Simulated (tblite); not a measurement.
## Geometry relaxation of C₄H₉ClOSi

C₄H₉ClOSi, computed with GFN2-xTB geometry optimisation, gas phase (tblite 0.8.0).

It belongs to a series of runs on one base structure; here: H on C replaced by CH2Cl.

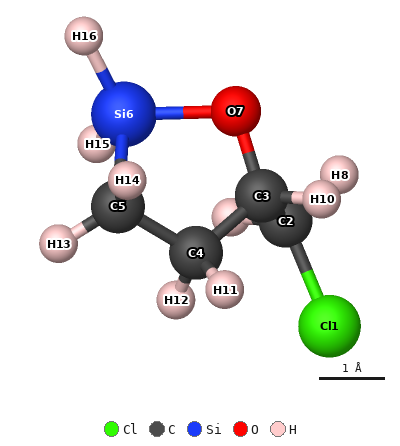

*The input geometry (ball-and-stick view, seen at a tilt; atoms are numbered from 1 in the order of the input).*

Bond lengths as drawn: C–C 1.46 to 1.53 Å, C–Cl 1.77 Å, C–H 1.09 to 1.14 Å, C–O 1.37 Å, C–Si 1.89 Å, H–Si 1.44 to 1.45 Å and O–Si 1.74 Å.

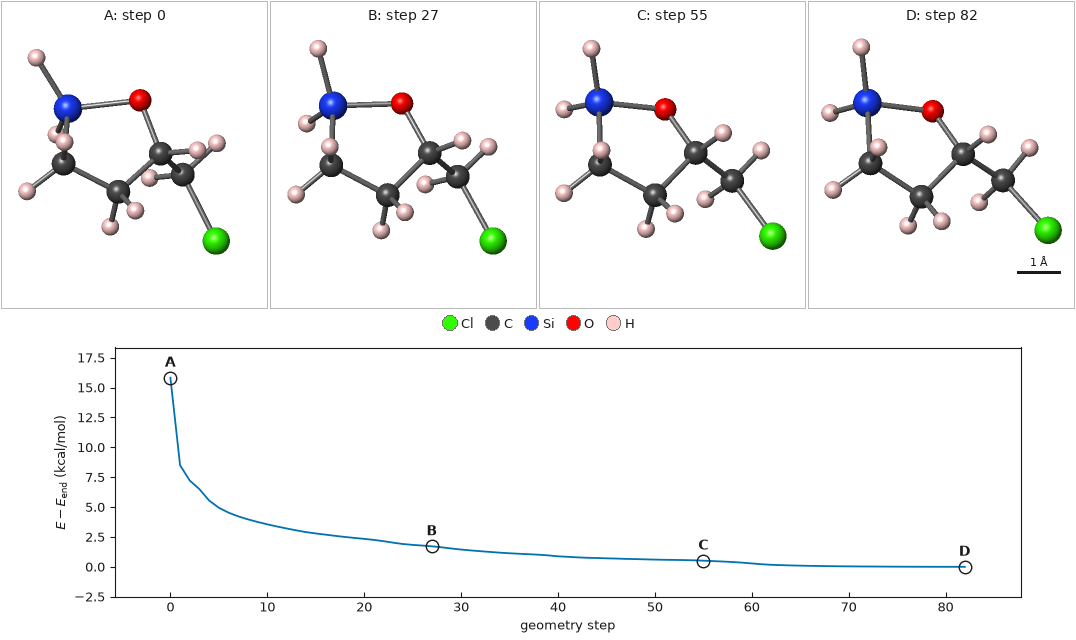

*Frames of the relaxation (ball-and-stick view, seen at a tilt) above the curves, on which the letters mark them (steps are counted from 0).*

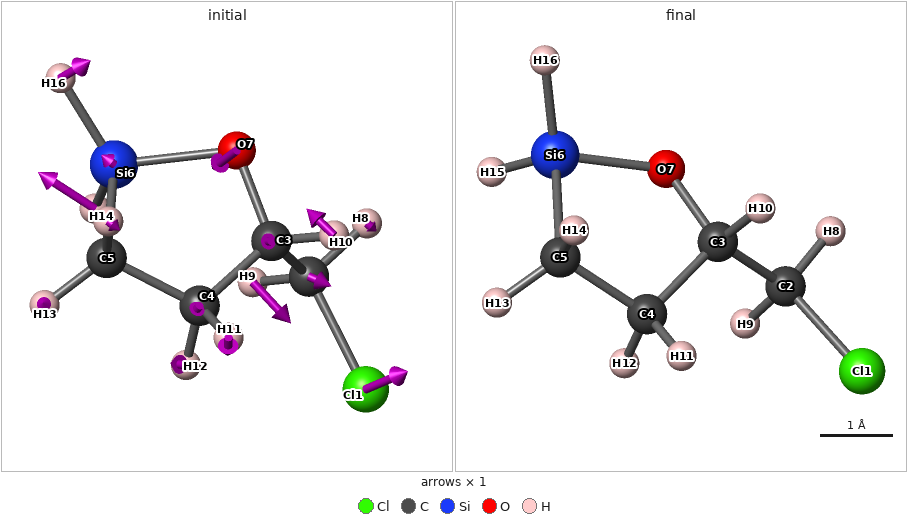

*Before (left) and after (right) the relaxation, at one scale (ball-and-stick view, seen at a tilt). The pink arrows give the displacements, at true length.*

The energy falls by 15.8 kcal/mol in 82 geometry steps. The largest force component goes from 3.3 to 0.007 eV/Å. The largest move after the best rigid fit is that of H15, 0.98 Å. By element the largest moves are H 0.98 Å, Cl 0.92 Å, O 0.78 Å, C 0.36 Å, Si 0.25 Å. Distances before and after: Si6–O7 1.739 → 1.638 Å, C3–C4 1.464 → 1.533 Å, C2–H8 1.145 → 1.090 Å, C4–C5 1.488 → 1.528 Å. Among the angles that change: C3–O7–Si6 105.6° → 115.2°, H13–C5–H14 113.9° → 107.2°, C3–C4–C5 113.5° → 107.3°. (Atoms are counted from 1 in the order of the input.)

The input that produced these results follows, with the program's output.

**The input**
```
{"job": {"kind": "relax", "xc": "GFN2-xTB", "basis": "xTB"}, "charge": 0, "multiplicity": 1}
Cl     2.691300    -1.350700    -0.409700
C      1.879400     0.136800     0.112900
C      0.648200    -0.227900     0.949500
C     -0.332700    -0.999000     0.184500
C     -1.684400    -0.378500     0.156400
Si    -1.102000     1.414100     0.293400
O      0.157300     0.968300     1.407200
H      2.600000     0.685700     0.812500
H      1.634000     0.751600    -0.750700
H      1.009300    -0.815900     1.812500
H     -0.418600    -2.029400     0.626500
H      0.022800    -1.105300    -0.857700
H     -2.221500    -0.556400    -0.780100
H     -2.262100    -0.628500     1.055000
H     -0.550400     1.846300    -0.972200
H     -2.078200     2.297900     0.883500
```

The first line tells a small driver script what to run in tblite; the rest is the geometry in Å.

Launched with:
```bash
OMP_NUM_THREADS=1 python <driver script> task.json out
```

**What the program printed**
```
step      E/eV     max force
  0    -640.23045    3.591
  1    -640.54809    1.218
  2    -640.60351    0.507
  3    -640.63470    0.575
  4    -640.67606    0.550
  5    -640.70220    0.392
  6    -640.71984    0.297
  7    -640.73339    0.248
  8    -640.74419    0.315
  9    -640.75371    0.297
 10    -640.76235    0.243
 11    -640.77008    0.203
 12    -640.77734    0.188
 13    -640.78424    0.254
 14    -640.79045    0.281
 15    -640.79542    0.222
 16    -640.79966    0.161
 17    -640.80400    0.154
 18    -640.80805    0.215
 19    -640.81161    0.229
 20    -640.81503    0.183
 21    -640.81880    0.156
 22    -640.82339    0.206
 23    -640.82886    0.199
 24    -640.83368    0.134
 25    -640.83682    0.125
 26    -640.83930    0.143
 27    -640.84208    0.149
 28    -640.84568    0.162
 29    -640.84993    0.154
 30    -640.85380    0.169
 31    -640.85698    0.163
 32    -640.85977    0.167
 33    -640.86245    0.133
 34    -640.86509    0.124
 35    -640.86729    0.107
 36    -640.86903    0.103
 37    -640.87073    0.130
 38    -640.87250    0.126
 39    -640.87497    0.130
 40    -640.87833    0.117
 41    -640.88011    0.108
 42    -640.88212    0.096
 43    -640.88366    0.077
 44    -640.88449    0.106
 45    -640.88566    0.077
 46    -640.88645    0.065
 47    -640.88771    0.065
 48    -640.88837    0.064
 49    -640.88935    0.068
 50    -640.89023    0.066
 51    -640.89094    0.065
 52    -640.89141    0.054
 53    -640.89197    0.058
 54    -640.89283    0.073
 55    -640.89413    0.091
 56    -640.89567    0.105
 57    -640.89725    0.104
 58    -640.89900    0.090
 59    -640.90128    0.094
 60    -640.90415    0.117
 61    -640.90700    0.123
 62    -640.90910    0.089
 63    -640.91033    0.081
 64    -640.91133    0.074
 65    -640.91219    0.066
 66    -640.91299    0.058
 67    -640.91345    0.060
 68    -640.91404    0.051
 69    -640.91447    0.045
 70    -640.91480    0.041
 71    -640.91505    0.040
 72    -640.91529    0.029
 73    -640.91551    0.036
 74    -640.91572    0.033
 75    -640.91591    0.026
 76    -640.91608    0.024
 77    -640.91621    0.022
 78    -640.91629    0.023
 79    -640.91635    0.023
 80    -640.91641    0.014
 81    -640.91646    0.012
 82    -640.91649    0.009
```

**Trajectory as extended XYZ (Å, eV, eV/Å), 7 of the 83 frames kept, from step=0 to step=82**
```
16
Properties=species:S:1:pos:R:3:forces:R:3 step=0 energy=-640.23045
Cl    2.6913   -1.3507   -0.4097    0.0900   0.1250  -0.1470
C     1.8794    0.1368    0.1129    1.2040   0.1440   1.2210
C     0.6482   -0.2279    0.9495    2.0160   0.3660   0.9530
C    -0.3327   -0.9990    0.1845   -0.6890  -3.2780  -1.2950
C    -1.6844   -0.3785    0.1564   -0.7160   1.2690  -0.0590
Si   -1.1020    1.4141    0.2934    0.6620  -0.1080   1.4610
O     0.1573    0.9683    1.4072   -2.0730   1.5920  -0.9940
H     2.6000    0.6857    0.8125   -0.7630  -0.5150  -1.0570
H     1.6340    0.7516   -0.7507    0.0290  -0.1050   0.0520
H     1.0093   -0.8159    1.8125   -0.0280   0.2380   0.0610
H    -0.4186   -2.0294    0.6265    0.2250   0.5440  -0.5650
H     0.0228   -1.1053   -0.8577   -0.1110  -0.1650   0.3640
H    -2.2215   -0.5564   -0.7801   -0.0620  -0.3770   0.5330
H    -2.2621   -0.6285    1.0550   -0.0850  -0.1630  -0.5220
H    -0.5504    1.8463   -0.9722    0.1270   0.2650  -0.2310
H    -2.0782    2.2979    0.8835    0.1730   0.1670   0.2250
16
Properties=species:S:1:pos:R:3:forces:R:3 step=14 energy=-640.79045
Cl    2.7755   -1.3609   -0.4027   -0.0630  -0.0800   0.0500
C     1.9307    0.0917    0.1562    0.0300   0.0090   0.0310
C     0.6606   -0.2075    0.9567    0.0810  -0.0320  -0.0160
C    -0.3344   -1.0798    0.1522    0.0300  -0.0020  -0.0020
C    -1.6955   -0.3755    0.1167    0.0610  -0.0760  -0.0170
Si   -1.1612    1.4394    0.2904    0.0270  -0.0260   0.1050
O     0.1021    1.0461    1.2519    0.0690   0.0080   0.0330
H     2.6418    0.6595    0.7570   -0.0590   0.0250   0.0280
H     1.6506    0.6742   -0.7231    0.0540  -0.0290  -0.0110
H     0.9150   -0.6732    1.9159    0.0440  -0.0390  -0.0290
H    -0.4035   -2.0804    0.5878    0.0220   0.1140  -0.0490
H     0.0480   -1.1832   -0.8664   -0.0520  -0.0240   0.0580
H    -2.2510   -0.6536   -0.7744   -0.0130   0.0120   0.0240
H    -2.2847   -0.6718    0.9871   -0.0210   0.0230  -0.0830
H    -0.6597    2.0157   -0.9493   -0.0790   0.0750  -0.2590
H    -1.9419    2.3682    1.0677   -0.1310   0.0400   0.1360
16
Properties=species:S:1:pos:R:3:forces:R:3 step=27 energy=-640.84208
Cl    2.7754   -1.4843   -0.2432    0.0570  -0.0910  -0.0060
C     1.9889    0.0446    0.1639    0.0100  -0.0180  -0.0270
C     0.6836   -0.1736    0.9198   -0.0160  -0.0030   0.0360
C    -0.3143   -1.0602    0.1396   -0.0440   0.0250  -0.0160
C    -1.6755   -0.3638    0.0881   -0.0850   0.1070   0.0250
Si   -1.2093    1.4639    0.3141   -0.0360   0.0960  -0.0490
O     0.1540    1.1075    1.1394    0.0560   0.0350  -0.0260
H     2.6843    0.6287    0.7642    0.0310   0.0120   0.0440
H     1.7768    0.5792   -0.7604    0.0150  -0.0050  -0.1110
H     0.9037   -0.6051    1.9029   -0.0230  -0.0170   0.0450
H    -0.3893   -2.0467    0.5958    0.0480   0.0020   0.0500
H     0.0587   -1.2011   -0.8745    0.0190   0.0450  -0.0480
H    -2.2103   -0.6108   -0.8244    0.0020  -0.0340   0.0120
H    -2.3005   -0.6671    0.9266   -0.0060  -0.1490   0.0060
H    -0.9960    2.1108   -0.9878    0.0600   0.0010   0.0720
H    -1.9379    2.2869    1.2595   -0.0890  -0.0060  -0.0070
16
Properties=species:S:1:pos:R:3:forces:R:3 step=41 energy=-640.88011
Cl    2.7683   -1.6740    0.0222   -0.0150   0.0580   0.0630
C     2.0701   -0.0473    0.1643   -0.0130  -0.0330  -0.0040
C     0.7029   -0.0890    0.8433    0.0100  -0.0080  -0.0020
C    -0.2914   -1.0078    0.1031    0.0000   0.0560   0.0100
C    -1.6778   -0.3571    0.0889   -0.0250   0.0030  -0.0020
Si   -1.3010    1.4878    0.3679    0.0420  -0.0020   0.0320
O     0.2332    1.2369    0.8761    0.0060  -0.0420  -0.0070
H     2.7600    0.5679    0.7459   -0.0160  -0.0480  -0.0950
H     1.9650    0.3509   -0.8468    0.0370   0.0320   0.0540
H     0.8299   -0.4209    1.8830   -0.0310   0.0060  -0.0140
H    -0.3028   -1.9879    0.5831   -0.0030   0.0300  -0.0960
H     0.0489   -1.1315   -0.9273    0.0310  -0.0180   0.0560
H    -2.1801   -0.5675   -0.8511   -0.0490  -0.0200  -0.0110
H    -2.3105   -0.7599    0.8776    0.0320  -0.0130   0.0600
H    -1.2907    2.2773   -0.8573    0.0180   0.0270  -0.0700
H    -2.0315    2.1311    1.4508   -0.0250  -0.0300   0.0260
16
Properties=species:S:1:pos:R:3:forces:R:3 step=55 energy=-640.89413
Cl    2.7486   -1.7265    0.1922    0.0480  -0.0410   0.0260
C     2.0950   -0.0821    0.1800   -0.0420   0.0270  -0.0020
C     0.7032   -0.0576    0.8035   -0.0580  -0.0030  -0.0070
C    -0.2823   -0.9734    0.0521   -0.0250  -0.0140   0.0010
C    -1.6814   -0.3530    0.0949    0.0160  -0.0300   0.0300
Si   -1.3177    1.4937    0.3729   -0.0430   0.0610   0.0020
O     0.2546    1.2748    0.7661    0.0020   0.0140  -0.0270
H     2.7826    0.5587    0.7315   -0.0100  -0.0100   0.0210
H     2.0414    0.2464   -0.8582    0.0080   0.0190  -0.0190
H     0.7715   -0.3512    1.8593    0.0040  -0.0530  -0.0010
H    -0.2732   -1.9678    0.4992    0.0500  -0.0080  -0.0760
H     0.0462   -1.0578   -0.9862   -0.0050   0.0050   0.0360
H    -2.2390   -0.5851   -0.8100    0.0410   0.0000   0.0240
H    -2.2492   -0.7664    0.9277   -0.0130   0.0080   0.0210
H    -1.3566    2.3304   -0.8217   -0.0220  -0.0050   0.0190
H    -2.0516    2.0258    1.5202    0.0480   0.0300  -0.0470
16
Properties=species:S:1:pos:R:3:forces:R:3 step=68 energy=-640.91404
Cl    2.8120   -1.7269    0.3776   -0.0270   0.0000  -0.0040
C     2.1105   -0.1066    0.2212    0.0230  -0.0220  -0.0170
C     0.6850   -0.0751    0.7584    0.0320   0.0140   0.0110
C    -0.2927   -0.9474   -0.0404    0.0180   0.0330   0.0110
C    -1.6931   -0.3656    0.1581    0.0090   0.0220  -0.0170
Si   -1.3207    1.4954    0.3590    0.0070  -0.0310  -0.0180
O     0.2654    1.2690    0.7016   -0.0440  -0.0070   0.0240
H     2.7412    0.5824    0.7837   -0.0140  -0.0100   0.0030
H     2.1250    0.1648   -0.8349    0.0000  -0.0090  -0.0060
H     0.6925   -0.3907    1.8109   -0.0190   0.0220   0.0070
H    -0.2190   -1.9885    0.2756   -0.0010   0.0220  -0.0160
H    -0.0211   -0.8869   -1.0970   -0.0140  -0.0010   0.0190
H    -2.3440   -0.6331   -0.6702   -0.0030   0.0020   0.0100
H    -2.1476   -0.7638    1.0668    0.0330  -0.0150  -0.0280
H    -1.4017    2.3000   -0.8561   -0.0100  -0.0380   0.0150
H    -1.9994    2.0819    1.5091    0.0100   0.0180   0.0050
16
Properties=species:S:1:pos:R:3:forces:R:3 step=82 energy=-640.91649
Cl    2.7893   -1.7400    0.4041    0.0000   0.0010  -0.0070
C     2.1126   -0.1118    0.2264   -0.0050   0.0030   0.0010
C     0.6847   -0.0678    0.7558    0.0000   0.0040   0.0050
C    -0.2874   -0.9329   -0.0545   -0.0010  -0.0040   0.0000
C    -1.6905   -0.3676    0.1645    0.0010  -0.0070   0.0000
Si   -1.3269    1.4930    0.3647    0.0060  -0.0050   0.0010
O     0.2606    1.2750    0.7060    0.0050   0.0060  -0.0010
H     2.7454    0.5756    0.7878    0.0040  -0.0070   0.0010
H     2.1367    0.1476   -0.8326    0.0010   0.0000   0.0050
H     0.6813   -0.3873    1.8071    0.0020   0.0030   0.0040
H    -0.2035   -1.9791    0.2395    0.0000   0.0030  -0.0060
H    -0.0226   -0.8495   -1.1108   -0.0060   0.0050   0.0040
H    -2.3512   -0.6361   -0.6555    0.0000  -0.0020   0.0070
H    -2.1227   -0.7807    1.0763   -0.0030   0.0020  -0.0030
H    -1.4278    2.2656   -0.8681   -0.0020   0.0040  -0.0060
H    -1.9858    2.1051    1.5127   -0.0010  -0.0060  -0.0060
```

**Summary**

| quantity | value |
| --- | --- |
| outcome | converged |
| total energy | −640.9165 eV |
| hardware | 1 CPU thread, shared host |
| wall time | 1.9 s |
| peak memory | 0.18 GiB |

Hardware used: one thread of Intel Xeon at 2.5 GHz. The machine was shared with other jobs.
